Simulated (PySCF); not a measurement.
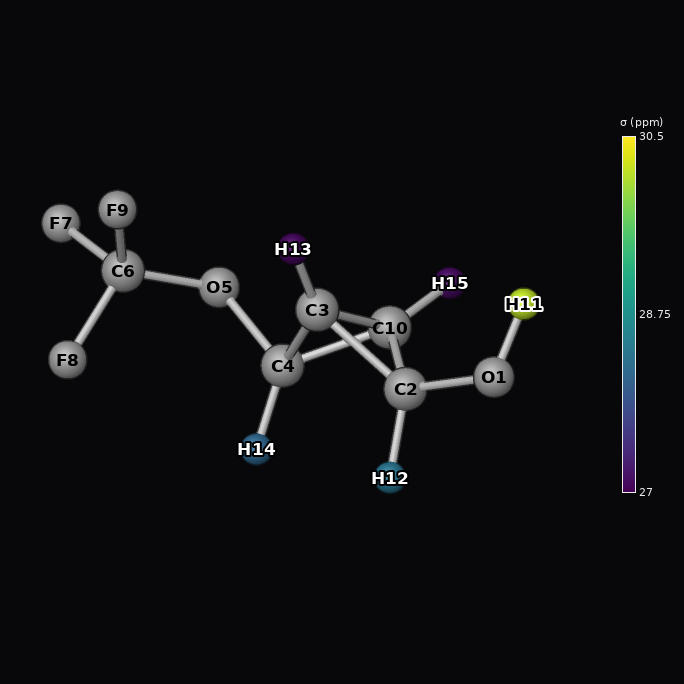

Atoms are coloured by their isotropic NMR shieldings (H only, the others grey). Geometry: a frame of a GFN2-xTB molecular-dynamics simulation, not a minimum. Method: GIAO PBE0/pcSseg-1 NMR shielding, non-relativistic, gas phase (PySCF 2.14.0).

List the isotropic NMR shieldings of the H atoms.

```
atom  σ (ppm)
 H11    30.14
 H12    28.35
 H13    27.09
 H14    28.16
 H15    27.13
```

The PBE0/pcSseg-1 NMR shielding run behind this (15 atoms in its input) took 78 s of wall time on one thread (processor not recorded).
